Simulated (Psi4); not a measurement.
# C2H2Cl2Sn (SMILES C#[C][SnH]([Cl])[Cl]): a chain of runs

Aim: a geometry optimisation (singlet C2H2Cl2Sn, PBE/def2-SVPD), then a single-point energy (doublet C2H2Cl2Sn+, UPBE/def2-SVPD), then a structure relaxation (doublet C2H2Cl2Sn+, UPBE/def2-SVPD), then the energy (doublet C2H2Cl2Sn−, UPBE/def2-SVPD), then a geometry optimisation (doublet C2H2Cl2Sn−, UPBE/def2-SVPD) of C2H2Cl2Sn. 

Program for the calculation: Psi4 1.11.

### Step 1. The structure to begin with

C2H2Cl2Sn has 7 atoms, charge 0, and is taken as a singlet. As SMILES, `C#[C][SnH]([Cl])[Cl]`. The coordinates come from a PBE0-D4/def2-TZVP relaxation. The run starts from this shape.

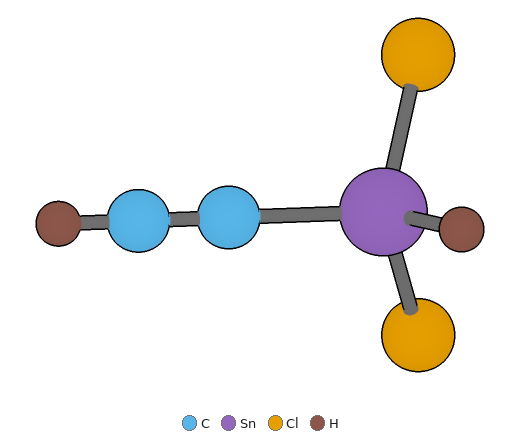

Viewed from a chosen angle; carbon blue, tin purple, chlorine amber, hydrogen brown.

### Step 2. A structure relaxation at PBE/def2-SVPD (density fitting, core potential) (run 1)

The input, c2h2cl2sn.xyz:

```xyz
7
C2H2Cl2Sn
C     -1.668000     1.349700     0.386500
C     -0.744900     0.592400     0.224500
Sn     0.833800    -0.704500    -0.025300
Cl     0.163900    -2.365900    -1.482000
Cl     2.540200     0.448400    -1.069500
H     -2.485300     2.020900     0.525300
H      1.421600    -1.409000     1.394900
```

The input, run.py:

```python
import psi4

psi4.set_memory(1600000000)
psi4.set_num_threads(1)
psi4.core.set_output_file('output.dat', False)

with open('c2h2cl2sn.xyz') as f:
    atoms = ''.join(f.readlines()[2:])
m = psi4.geometry('0 1\n' + atoms + 'symmetry c1')

psi4.set_options(dict(basis='def2-SVPD'))

E, wfn = psi4.optimize('pbe', return_wfn=True)
print('E =', round(E, 9))
print(m.to_string(dtype='xyz', units='Angstrom'))
```

On the command line:

```sh
python run.py
```

output.dat:

```text
[...]
    !!!  WARNING: ECP capability is in beta. Please check occupations closely.  !!!
[...]
  Running in c1 symmetry.
[...]
  Nuclear repulsion =  362.697049303029701
[...]
  Multiplicity = 1
[...]
  Nalpha       = 35
  Nbeta        = 35
[...]
    Number of basis functions: 142
[...]
   @DF-RKS iter   1: -1210.59483259702324   -5.27271e-01   7.57216e-03 DIIS/ADIIS
[...]
    !!!  WARNING: ECP capability is in beta. Please check occupations closely.  !!!
[...]
   @DF-RKS iter   7: -1211.30294984046304   -1.38698e-11   7.72156e-09 DIIS
[...]
  @DF-RKS Final Energy: -1211.30294984046304
   => Energetics <=
    Nuclear Repulsion Energy =            354.5754503986045165
    One-Electron Energy =               -2456.0194335642963779
    Two-Electron Energy =                 975.6481124980462027
    DFT Exchange-Correlation Energy =     -85.5070791728174555
    Empirical Dispersion Energy =           0.0000000000000000
    VV10 Nonlocal Energy =                  0.0000000000000000
    Total Energy =                      -1211.3029498404630431
[...]
 Multipole Moments:
 ------------------------------------------------------------------------------------
     Multipole            Electronic (a.u.)      Nuclear  (a.u.)        Total (a.u.)
 ------------------------------------------------------------------------------------
 L = 1.  Multiply by 2.5417464519 to convert [e a0] to [Debye]
 Dipole X            :          7.9265885           -8.4900557           -0.5634672
 Dipole Y            :        -10.1319546           10.4650034            0.3330487
 Dipole Z            :         23.1538980          -22.1802317            0.9736663
 Magnitude           :                                                    1.1732190
[...]
  -Total Gradient:
     Atom            X                  Y                   Z
    ------   -----------------  -----------------  -----------------
       1       -0.000024390929     0.000015235978    -0.000024062703
       2        0.000133838241    -0.000097398553     0.000024421402
       3       -0.000001887956     0.000026799137     0.000128576170
       4        0.000044324021    -0.000118889960     0.000084002558
       5        0.000000475676    -0.000109490220     0.000081447158
       6        0.000006906964     0.000015222980    -0.000038608912
       7       -0.000020566685     0.000046421425     0.000112924664
[...]
    Final optimized geometry and variables:
    Molecular point group: c1
    Full point group: C1
    Geometry (in Angstrom), charge = 0, multiplicity = 1:
    C           -2.467333675608     1.972134384206     0.780471966834
    C           -1.527402705286     1.199424836649     0.617222857473
    SN           0.068686570754    -0.112472393000     0.367979906144
    CL          -0.615953003086    -1.826376673908    -1.122643062266
    CL           1.826775593889     1.071172428020    -0.696959916740
    H           -3.296044062259     2.654584352347     0.918296590904
    H            0.676629776570    -0.833233568674     1.795954029161
[...]
```

The script printed:

```text
Some dependencies such as QCElemental have not yet finished migration to pydantic v2. If issues are encountered please downgrade pydantic or upgrade QCElemental as appropriate
Interior angle of 179.8 for bend B([5, 0, 2]) can't work in good torsion
AlgError: Exception created. Mesg: Could not compute T([5, 0, 2, 3]). Problem computing interior bend.
AlgError: Linear bends detected.
[5, 0, 2]
Interior angle of 179.8 for bend B([5, 0, 2]) can't work in good torsion
AlgError: Exception created. Mesg: Could not compute T([5, 0, 2, 4]). Problem computing interior bend.
AlgError: Linear bends detected.
[5, 0, 2]
Interior angle of 179.8 for bend B([5, 0, 2]) can't work in good torsion
AlgError: Exception created. Mesg: Could not compute T([5, 0, 2, 6]). Problem computing interior bend.
AlgError: Linear bends detected.
[5, 0, 2]
	Energy has increased in a minimization.
	Energy ratio indicates iffy step.
	Intrafrag trust radius decreased to   0.25.
	Previous geometry is closer to target in internal coordinates, so using that one.

	Best geometry has RMS(Delta(q)) = 3.23e-07

	Previous geometry is closer to target in internal coordinates, so using that one.

	Best geometry has RMS(Delta(q)) = 3.04e-09

Optimizer: Optimization complete!
E = -1211.30294984
7
0 1 C2Cl2H2Sn
C                    -2.467333675608     1.972134384206     0.780471966834
C                    -1.527402705286     1.199424836649     0.617222857473
Sn                    0.068686570754    -0.112472393000     0.367979906144
Cl                   -0.615953003086    -1.826376673908    -1.122643062266
Cl                    1.826775593889     1.071172428020    -0.696959916740
H                    -3.296044062259     2.654584352347     0.918296590904
H                     0.676629776570    -0.833233568674     1.795954029161
```

Run time: 45 s. Hardware: 1 thread of Intel Xeon 6975P-C (Granite Rapids), shared host; peak memory 0.9 GiB.

Steps, from the record of the run:

| step | energy from the first frame kept (eV) | largest force (eV/Å) |
| --- | --- | --- |
| 0 | 0.0000 | 1.8843 |
| 1 | -0.0998 | 0.1433 |
| 2 | -0.0970 | 0.0535 |
| 3 | -0.0972 | 0.0177 |
| 4 | -0.0972 | 0.0086 |

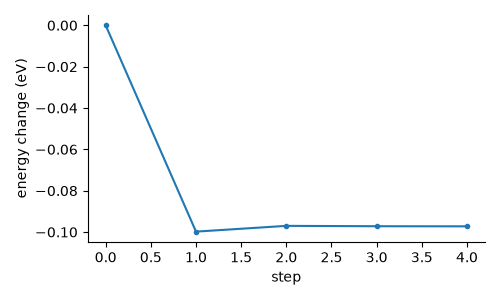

Energy along the run.

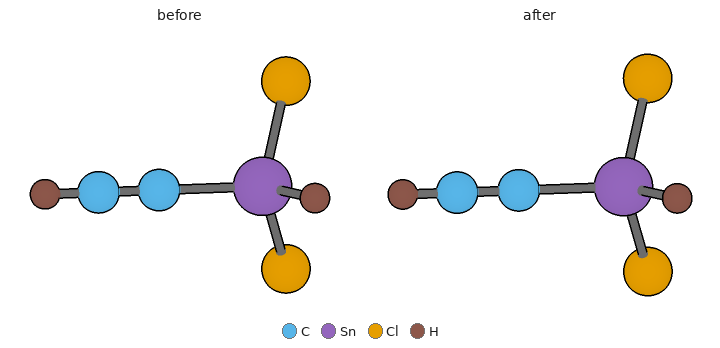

Before and after, at one scale.

After the run. Bond lengths: C1–C2 1.228 Å, C2–Sn3 2.081 Å, Sn3–Cl4 2.372 Å, Sn3–Cl5 2.372 Å, C1–H6 1.082 Å, Sn3–H7 1.711 Å. Angles: C1–C2–Sn3 179.2°, C2–Sn3–Cl4 108.0°, C2–Sn3–Cl5 107.9°, Cl4–Sn3–Cl5 107.0°, C2–C1–H6 179.7°, C2–Sn3–H7 116.0°, Cl4–Sn3–H7 108.8°, Cl5–Sn3–H7 108.8°.

### Step 3. The doublet cation: a single-point energy at UPBE/def2-SVPD (density fitting, core potential) (run 2)

The input, input.inp:

```
memory 1600 MB

molecule {
  1 2
  C     -1.705218     1.380989     0.396005
  C     -0.765287     0.608280     0.232756
  Sn     0.830802    -0.703618    -0.016487
  Cl     0.146163    -2.417522    -1.507110
  Cl     2.588891     0.480027    -1.081427
  H     -2.533928     2.063439     0.533830
  H      1.438745    -1.424379     1.411487
  symmetry c1
}

set globals {
  basis     def2-SVPD
  reference uks
}

E, wfn = energy("pbe", return_wfn=True)
print_variables()
```

On the command line:

```sh
psi4 -n 1 input.inp input.out
```

input.out:

```text
[...]
    !!!  WARNING: ECP capability is in beta. Please check occupations closely.  !!!
[...]
  Running in c1 symmetry.
[...]
  Nuclear repulsion =  354.575463854230520
[...]
  Multiplicity = 2
[...]
  Nalpha       = 35
  Nbeta        = 34
[...]
    Number of basis functions: 142
[...]
   @DF-UKS iter   1: -1210.21882889675453   -2.30444e-01   7.42970e-03 DIIS/ADIIS
[...]
   @DF-UKS iter  39: -1210.92570004855679   -4.79911e-08   3.80826e-07 DIIS
[...]
   @S^2 Observed:                7.517156409E-01
[...]
    Orbital Energies [Eh]
    ---------------------
    Alpha Occupied:
       1A   -100.866313     2A   -100.866261     3A    -10.161765
       4A    -10.148896     5A     -9.396765     6A     -9.396707
       7A     -7.224405     8A     -7.224352     9A     -7.223049
      10A     -7.222986    11A     -7.215669    12A     -7.215616
      13A     -5.154092    14A     -3.537155    15A     -3.535327
      16A     -3.531049    17A     -1.202697    18A     -1.201441
      19A     -1.196914    20A     -1.194918    21A     -1.194766
      22A     -0.954449    23A     -0.940588    24A     -0.910976
      25A     -0.722442    26A     -0.679853    27A     -0.575294
      28A     -0.550058    29A     -0.537928    30A     -0.505800
      31A     -0.504988    32A     -0.496498    33A     -0.486663
      34A     -0.483103    35A     -0.478289
[...]
  @DF-UKS Final Energy: -1210.92570004855679
   => Energetics <=
    Nuclear Repulsion Energy =            354.5754638542305202
    One-Electron Energy =               -2441.9918590333277280
    Two-Electron Energy =                 961.6865283988317969
    DFT Exchange-Correlation Energy =     -85.1958332682916080
    Empirical Dispersion Energy =           0.0000000000000000
    VV10 Nonlocal Energy =                  0.0000000000000000
    Total Energy =                      -1210.9257000485567914
[...]
 Multipole Moments:
 ------------------------------------------------------------------------------------
     Multipole            Electronic (a.u.)      Nuclear  (a.u.)        Total (a.u.)
 ------------------------------------------------------------------------------------
 L = 1.  Multiply by 2.5417464519 to convert [e a0] to [Debye]
 Dipole X            :          7.1694281           -8.4900471           -1.3206191
 Dipole Y            :         -9.4662349           10.4650128            0.9987779
 Dipole Z            :         22.9922623          -22.1802337            0.8120285
 Magnitude           :                                                    1.8441753
[...]
```

Wall time 29 s (1 thread of Intel Xeon 6975P-C (Granite Rapids), shared host); peak memory 0.81 GiB.

### Step 4. The doublet cation: a structure relaxation at UPBE/def2-SVPD (density fitting, core potential) (run 3)

The input, job.in:

```
memory 1600 MB

molecule m {
  1 2
  C     -1.705218     1.380989     0.396005
  C     -0.765287     0.608280     0.232756
  Sn     0.830802    -0.703618    -0.016487
  Cl     0.146163    -2.417522    -1.507110
  Cl     2.588891     0.480027    -1.081427
  H     -2.533928     2.063439     0.533830
  H      1.438745    -1.424379     1.411487
  symmetry c1
}

set basis def2-SVPD
set reference uks
set geom_maxiter 50

e, wfn = optimize("pbe", return_wfn=True)
```

On the command line:

```sh
psi4 job.in job.out -n 1
```

job.out (excerpt; [...] marks lines left out):

```text
[...]
  Running in c1 symmetry.
[...]
  Nuclear repulsion =  354.575463854230520
[...]
  Multiplicity = 2
[...]
  Nalpha       = 35
  Nbeta        = 34
[...]
    Number of basis functions: 142
[...]
   @DF-UKS iter   1: -1210.21882889675453   -2.30444e-01   7.42970e-03 DIIS/ADIIS
[...]
   @DF-UKS iter  12: -1210.92885318195931   -2.95586e-12   4.62964e-09 DIIS
[...]
   @S^2 Observed:                7.517606897E-01
[...]
  @DF-UKS Final Energy: -1210.92885318195931
   => Energetics <=
    Nuclear Repulsion Energy =            356.6683116892317003
    One-Electron Energy =               -2446.2632571702861242
    Two-Electron Energy =                 963.8356149257581365
    DFT Exchange-Correlation Energy =     -85.1695226266631522
    Empirical Dispersion Energy =           0.0000000000000000
    VV10 Nonlocal Energy =                  0.0000000000000000
    Total Energy =                      -1210.9288531819593118
[...]
 Multipole Moments:
 ------------------------------------------------------------------------------------
     Multipole            Electronic (a.u.)      Nuclear  (a.u.)        Total (a.u.)
 ------------------------------------------------------------------------------------
 L = 1.  Multiply by 2.5417464519 to convert [e a0] to [Debye]
 Dipole X            :          8.4555907           -9.6060895           -1.1504989
 Dipole Y            :        -11.8261760           12.6636067            0.8374307
 Dipole Z            :         30.7260298          -29.7623273            0.9637025
 Magnitude           :                                                    1.7186217
[...]
  -Total Gradient:
     Atom            X                  Y                   Z
    ------   -----------------  -----------------  -----------------
       1        0.000207427143    -0.000026271501    -0.000130823214
       2       -0.000084175877    -0.000095224749    -0.000079836609
       3        0.000077873162     0.000022196807    -0.000192834288
       4        0.000097668440     0.000047140629    -0.000154403674
       5        0.000063555660     0.000057054188    -0.000158567886
       6        0.000071655884    -0.000064890086    -0.000028578173
       7        0.000125129765    -0.000036794698    -0.000194066772
[...]
    Final optimized geometry and variables:
    Molecular point group: c1
    Full point group: C1
    Geometry (in Angstrom), charge = 1, multiplicity = 2:
[...]
```

On the terminal:

```text
Interior angle of 179.8 for bend B([5, 0, 2]) can't work in good torsion
Interior angle of 179.8 for bend B([5, 0, 2]) can't work in good torsion
Interior angle of 179.8 for bend B([5, 0, 2]) can't work in good torsion
Optimizer: Optimization complete!
```

Run time: 7.1 min. Hardware: 1 thread of Intel Xeon 6975P-C (Granite Rapids), shared host; peak memory 0.97 GiB.

The path in brief:

| step | energy from the first frame kept (eV) | largest force (eV/Å) |
| --- | --- | --- |
| 0 | 0.0000 | 1.4211 |
| 1 | -0.0782 | 0.4105 |
| 2 | -0.0761 | 0.3956 |
| 3 | -0.0827 | 0.1144 |
| 4 | -0.0838 | 0.0549 |
| 5 | -0.0840 | 0.0425 |
| 6 | -0.0706 | 0.3370 |
| 7 | -0.0844 | 0.0319 |
| 8 | -0.0806 | 0.1859 |
| 9 | -0.0847 | 0.0243 |
| 10 | 0.1111 | 1.9226 |
| 11 | -0.0076 | 0.9198 |
| 12 | -0.0652 | 0.3821 |
| 13 | -0.0834 | 0.1123 |
| 14 | -0.0852 | 0.0761 |
| 15 | -0.0856 | 0.0356 |
| 16 | -0.0856 | 0.0225 |
| 17 | -0.0857 | 0.0225 |
| 18 | -0.0857 | 0.0166 |
| 19 | -0.0858 | 0.0127 |

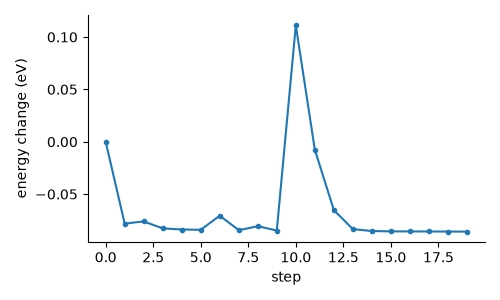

Energy along the run.

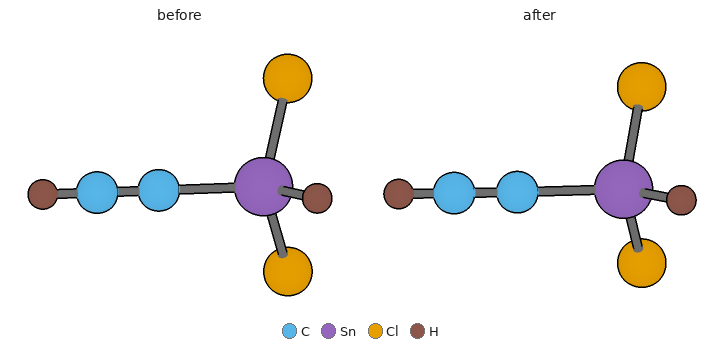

Before and after, at one scale.

After the run. Bond lengths: C1–C2 1.242 Å, C2–Sn3 2.094 Å, Sn3–Cl4 2.396 Å, Sn3–Cl5 2.397 Å, C1–H6 1.089 Å, Sn3–H7 1.699 Å. Angles: C1–C2–Sn3 178.2°, C2–Sn3–Cl4 104.8°, C2–Sn3–Cl5 104.7°, Cl4–Sn3–Cl5 93.2°, C2–C1–H6 179.9°, C2–Sn3–H7 122.1°, Cl4–Sn3–H7 114.0°, Cl5–Sn3–H7 113.9°.

(Part 1 of 2 ends here.)
